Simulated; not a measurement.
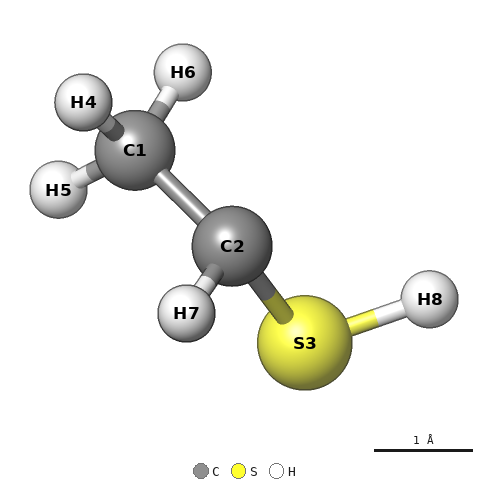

Orthographic view with a scale bar. State: charge −1, singlet. Computed geometry: PBE0-D4/def2-TZVPD optimisation. No frequency run is at hand to confirm it as a minimum.

Give an XYZ file in the frame of the picture: x to the right, y up, z towards the viewer, origin at the mean of the atomic positions.

```xyz
8
C2H5S
C   -0.69   0.66   0.01
C    0.31  -0.33   0.56
S    1.06  -1.32  -0.69
H   -1.22   1.16   0.83
H   -1.47   0.26  -0.67
H   -0.19   1.46  -0.56
H   -0.16  -1.02   1.27
H    2.35  -0.87  -0.75
```

Time and hardware: the PBE0-D4/def2-TZVPD relaxation behind this (8 atoms in its input) needed 28 s (wall time) on 2 threads of Arm Neoverse V2. The host was shared, so the time is rough. The program was a development build.
